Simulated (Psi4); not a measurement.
**Energy and gradient calculation of Si2H5SF**

- system: Si2H5SF
- method: HF/def2-SVP, RHF (Psi4 1.11)

The geometry comes from this level: PBE0-D4/def2-TZVP.

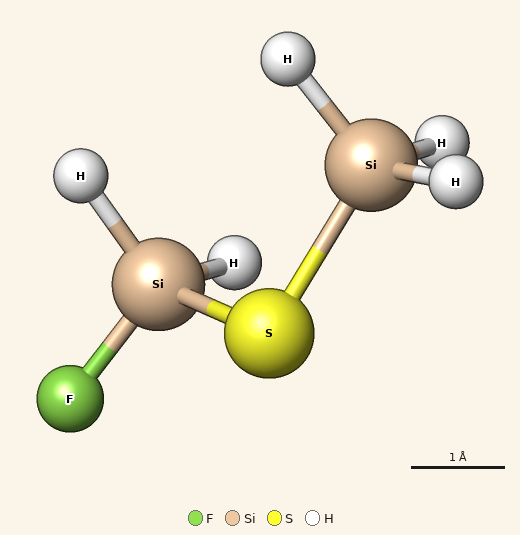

*The structure (ball-and-stick view, seen at a tilt).*

Bond lengths as drawn: F–Si 1.59 Å, H–Si 1.48 Å and S–Si 2.12 to 2.14 Å.

### Input (fh5ssi2.py)
```python
import psi4

psi4.set_memory('1600 MB')
psi4.set_num_threads(1)
psi4.core.set_output_file('output.dat', False)

geom = psi4.geometry("""
F     -1.923200     2.383400     0.314600
Si    -0.638900     1.443100     0.227100
S     -1.346200    -0.510100    -0.209900
Si     0.556000    -1.492900    -0.229500
H      0.237200     1.952600    -0.853000
H      0.057400     1.482200     1.533800
H      1.232200    -1.364200     1.086200
H      1.437100    -0.921900    -1.279500
H      0.262700    -2.914700    -0.521000
symmetry c1
""")

psi4.set_options({
    'basis': 'def2-SVP',
    'scf_type': 'df',
    'guess': 'sap',
})

E = psi4.gradient("scf", molecule=geom)
print('gradient / Eh bohr^-1')
print(E.np.round(6))
```

Machine: 1 thread of Intel Xeon @ 2.90GHz (Ice Lake), 64 GiB of memory available, shared host.

Run as:
```bash
python fh5ssi2.py
```

### The program's output
```
gradient() will perform analytic gradient computation.

   => Loading Basis Set <=

    Name: DEF2-SVP
    Role: ORBITAL
    Keyword: BASIS

         ---------------------------------------------------------
                                   SCF
                              RHF Reference
                        1 Threads,   1525 MiB Core
         ---------------------------------------------------------

  ==> Geometry <==

    Molecular point group: c1
    Full point group: C1

    Geometry (in Angstrom), charge = 0, multiplicity = 1:

       Center              X                  Y                   Z               Mass
    ------------   -----------------  -----------------  -----------------  -----------------
         F           -1.220774625159     2.152978643280     0.322057316183    18.998403162730
         SI           0.063525374841     1.212678643280     0.234557316183    27.976926534650
         S           -0.643774625159    -0.740521356720    -0.202442683817    31.972071174400
         SI           1.258425374841    -1.723321356720    -0.222042683817    27.976926534650
         H            0.939625374841     1.722178643280    -0.845542683817     1.007825032230
         H            0.759825374841     1.251778643280     1.541257316183     1.007825032230
         H            1.934625374841    -1.594621356720     1.093657316183     1.007825032230
         H            2.139525374841    -1.152321356720    -1.272042683817     1.007825032230
         H            0.965125374841    -3.145121356720    -0.513542683817     1.007825032230

  Running in c1 symmetry.

  Rotational constants: A =      0.30828  B =      0.05461  C =      0.04796 [cm^-1]
  Rotational constants: A =   9242.13000  B =   1637.02627  C =   1437.71231 [MHz]
  Nuclear repulsion =  282.775941171362888

  Charge       = 0
  Multiplicity = 1
  Electrons    = 58
  Nalpha       = 29
  Nbeta        = 29

  ==> Algorithm <==

  SCF Algorithm Type is DF.
  DIIS enabled.
  MOM disabled.
  Fractional occupation disabled.
  Guess Type is SAP.
  Energy threshold   = 1.00e-08
  Density threshold  = 1.00e-08
  Integral threshold = 1.00e-12

  ==> Primary Basis <==

  Basis Set: DEF2-SVP
    Blend: DEF2-SVP
    Number of shells: 45
    Number of basis functions: 93
    Number of Cartesian functions: 97
    Spherical Harmonics?: true
    Max angular momentum: 2

   => Loading Basis Set <=

    Name: (DEF2-SVP AUX)
    Role: JKFIT
    Keyword: DF_BASIS_SCF

  ==> Integral Setup <==

  DFHelper Memory: AOs need 0.038 GiB; user supplied 1.118 GiB.
  SCF_SUBTYPE=INCORE selected. In-core MEM_DF algorithm will be used.
  Using in-core AOs.

  ==> MemDFJK: Density-Fitted J/K Matrices <==

    J tasked:                   Yes
    K tasked:                   Yes
    wK tasked:                   No
    Memory [MiB]:              1144
    Algorithm:                 Core
    Schwarz Cutoff:           1E-12
    Mask sparsity (%):       5.6423
    Fitting Condition:        1E-10

   => Auxiliary Basis Set <=

  Basis Set: (DEF2-SVP AUX)
    Blend: DEF2-UNIVERSAL-JKFIT
    Number of shells: 169
    Number of basis functions: 551
    Number of Cartesian functions: 658
    Spherical Harmonics?: true
    Max angular momentum: 4

  Minimum eigenvalue in the overlap matrix is 7.8735434295E-03.
  Reciprocal condition number of the overlap matrix is 1.7432929422E-03.
    Using symmetric orthogonalization.

  ==> Pre-Iterations <==

  ==> SAP guess <==

   => Molecular Quadrature <=

    Radial Scheme          =       TREUTLER
    Pruning Scheme         =           NONE
    Nuclear Scheme         =       TREUTLER

    Blocking Scheme        =         OCTREE
    BS radius alpha        =              1
    Pruning alpha          =              1
    Radial Points          =             75
    Spherical Points       =            302
    Total Points           =         193290
    Total Blocks           =           1501
    Max Points             =            256
    Max Functions          =             90
    Weights Tolerance      =       1.00E-15

   -------------------------------------------------------
    Irrep   Nso     Nmo     Nalpha   Nbeta   Ndocc  Nsocc
   -------------------------------------------------------
     A         93      93      29      29      29       0
   -------------------------------------------------------
    Total      93      93      29      29      29       0
   -------------------------------------------------------

  ==> Iterations <==

                           Total Energy        Delta E     RMS |[F,P]|

   @DF-RHF iter   1: -1076.77236226116747   -1.07677e+03   1.07669e-02 ADIIS/DIIS
   @DF-RHF iter   2: -1077.38726634146042   -6.14904e-01   3.77808e-03 ADIIS/DIIS
   @DF-RHF iter   3: -1077.45756346745202   -7.02971e-02   4.52775e-04 ADIIS/DIIS
   @DF-RHF iter   4: -1077.45929513971305   -1.73167e-03   1.30962e-04 ADIIS/DIIS
   @DF-RHF iter   5: -1077.45945812044806   -1.62981e-04   4.14242e-05 DIIS
   @DF-RHF iter   6: -1077.45948423758114   -2.61171e-05   1.09799e-05 DIIS
   @DF-RHF iter   7: -1077.45948609103561   -1.85345e-06   4.36371e-06 DIIS
   @DF-RHF iter   8: -1077.45948626567269   -1.74637e-07   1.20887e-06 DIIS
   @DF-RHF iter   9: -1077.45948627930466   -1.36320e-08   1.72835e-07 DIIS
   @DF-RHF iter  10: -1077.45948627973485   -4.30191e-10   3.42222e-08 DIIS
   @DF-RHF iter  11: -1077.45948627975031   -1.54614e-11   8.55124e-09 DIIS
  Energy and wave function converged.

  ==> Post-Iterations <==

    Orbital Energies [Eh]
    ---------------------

    Doubly Occupied:

       1A    -91.914175     2A    -68.834807     3A    -68.795451
       4A    -26.284971     5A     -8.954403     6A     -6.641666
       7A     -6.641001     8A     -6.639080     9A     -6.198904
      10A     -6.165999    11A     -4.311022    12A     -4.309387
      13A     -4.308277    14A     -4.276859    15A     -4.275698
      16A     -4.275512    17A     -1.568987    18A     -0.981764
      19A     -0.772589    20A     -0.722928    21A     -0.677460
      22A     -0.673989    23A     -0.635579    24A     -0.529268
      25A     -0.521019    26A     -0.495621    27A     -0.483068
      28A     -0.444899    29A     -0.387439

    Virtual:

      30A      0.113482    31A      0.138293    32A      0.171064
      33A      0.173434    34A      0.204794    35A      0.216178
      36A      0.231993    37A      0.246609    38A      0.326253
      39A      0.390808    40A      0.426206    41A      0.426562
      42A      0.470431    43A      0.474465    44A      0.510308
      45A      0.561325    46A      0.576303    47A      0.603368
      48A      0.636339    49A      0.668162    50A      0.682798
      51A      0.700508    52A      0.714329    53A      0.722816
      54A      0.744145    55A      0.795392    56A      0.827535
      57A      0.868167    58A      0.930161    59A      0.992329
      60A      1.034642    61A      1.104167    62A      1.107561
      63A      1.115817    64A      1.136388    65A      1.160128
      66A      1.163386    67A      1.190125    68A      1.382769
      69A      1.481255    70A      1.550464    71A      1.571200
      72A      1.576972    73A      1.614727    74A      1.745291
      75A      1.770511    76A      1.780955    77A      1.832535
      78A      1.854662    79A      1.912328    80A      1.949662
      81A      1.979146    82A      2.004554    83A      2.100486
      84A      2.255466    85A      2.327840    86A      2.446865
      87A      2.474257    88A      2.482145    89A      3.452873
      90A      3.458489    91A      3.544109    92A      3.551834
      93A      3.952454

    Final Occupation by Irrep:
              A
    DOCC [    29 ]
    NA   [    29 ]
    NB   [    29 ]

  @DF-RHF Final Energy: -1077.45948627975031

   => Energetics <=

    Nuclear Repulsion Energy =            282.7759411713628879
    One-Electron Energy =               -2057.0272076041933360
    Two-Electron Energy =                 696.7917801530803672
    Total Energy =                      -1077.4594862797503083

Computation Completed

Properties will be evaluated at   0.000000,   0.000000,   0.000000 [a0]

Properties computed using the SCF density matrix

 Multipole Moments:

 ------------------------------------------------------------------------------------
     Multipole            Electronic (a.u.)      Nuclear  (a.u.)        Total (a.u.)
 ------------------------------------------------------------------------------------

 L = 1.  Multiply by 2.5417464519 to convert [e a0] to [Debye]
 Dipole X            :         -6.5261653            7.4808054            0.9546401
 Dipole Y            :          4.4959819           -4.7973319           -0.3013500
 Dipole Z            :          0.3250104           -0.3053337            0.0196767
 Magnitude           :                                                    1.0012675

 ------------------------------------------------------------------------------------

	total time  =          3 seconds =       0.05 minutes

         ------------------------------------------------------------
                                   SCF GRAD
         ------------------------------------------------------------

  ==> Geometry <==

    Molecular point group: c1
    Full point group: C1

    Geometry (in Angstrom), charge = 0, multiplicity = 1:

       Center              X                  Y                   Z               Mass
    ------------   -----------------  -----------------  -----------------  -----------------
         F           -1.220774625159     2.152978643280     0.322057316183    18.998403162730
         SI           0.063525374841     1.212678643280     0.234557316183    27.976926534650
         S           -0.643774625159    -0.740521356720    -0.202442683817    31.972071174400
         SI           1.258425374841    -1.723321356720    -0.222042683817    27.976926534650
         H            0.939625374841     1.722178643280    -0.845542683817     1.007825032230
         H            0.759825374841     1.251778643280     1.541257316183     1.007825032230
         H            1.934625374841    -1.594621356720     1.093657316183     1.007825032230
         H            2.139525374841    -1.152321356720    -1.272042683817     1.007825032230
         H            0.965125374841    -3.145121356720    -0.513542683817     1.007825032230

  Nuclear repulsion =  282.775941171362888

  ==> Basis Set <==

  Basis Set: DEF2-SVP
    Blend: DEF2-SVP
    Number of shells: 45
    Number of basis functions: 93
    Number of Cartesian functions: 97
    Spherical Harmonics?: true
    Max angular momentum: 2

  ==> DFJKGrad: Density-Fitted SCF Gradients <==

    Gradient:                    1
    J tasked:                  Yes
    K tasked:                  Yes
    wK tasked:                  No
    Integrals threads:           1
    Memory [MiB]:             1144
    Schwarz Cutoff:          1E-12
    Fitting Condition:       1E-10

   => Auxiliary Basis Set <=

  Basis Set: (DEF2-SVP AUX)
    Blend: DEF2-UNIVERSAL-JKFIT
    Number of shells: 169
    Number of basis functions: 551
    Number of Cartesian functions: 658
    Spherical Harmonics?: true
    Max angular momentum: 4

  -Total Gradient:
     Atom            X                  Y                   Z
    ------   -----------------  -----------------  -----------------
       1        0.006247369128    -0.005586257303    -0.000640220457
       2       -0.007458646044    -0.004492112349    -0.001339099354
       3        0.003705388796     0.000122142301     0.000341190642
       4       -0.006144818148     0.010744183616     0.001471059440
       5        0.001877508398     0.001186101378    -0.003246874939
       6        0.001371867330    -0.000188262198     0.003686108243
       7        0.000848858316    -0.000218338309     0.002225197425
       8        0.001197905154     0.000536692490    -0.001974969969
       9       -0.001645432927    -0.002104149633    -0.000522391031

	total time  =          0 seconds =       0.00 minutes
```

### Standard output
```
gradient / Eh bohr^-1
[[ 0.006247 -0.005586 -0.00064 ]
 [-0.007459 -0.004492 -0.001339]
 [ 0.003705  0.000122  0.000341]
 [-0.006145  0.010744  0.001471]
 [ 0.001878  0.001186 -0.003247]
 [ 0.001372 -0.000188  0.003686]
 [ 0.000849 -0.000218  0.002225]
 [ 0.001198  0.000537 -0.001975]
 [-0.001645 -0.002104 -0.000522]]
```

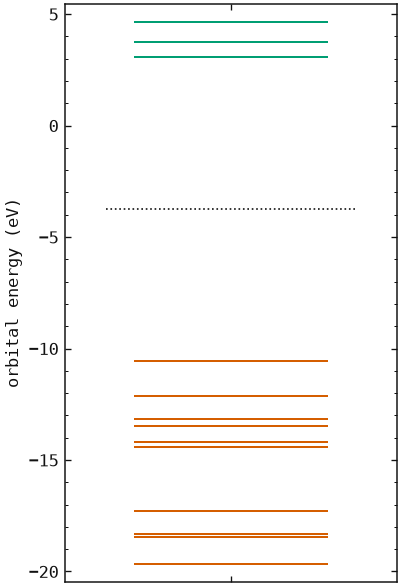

*Orbital energies near the frontier; the dotted line parts filled from empty levels, and levels within 0.02 eV of each other stand side by side.*

Highest filled −10.54 eV, lowest empty 3.09 eV, 13.63 eV apart.

### Summary

```csv
quantity,value
outcome,converged
total energy,−1077.459486 hartree
basis functions,93
largest force,0.641 eV/Å
HOMO,−10.54 eV
LUMO,3.09 eV
dipole moment,2.54 D
wall time,4.8 s
peak memory,0.25 GiB
```
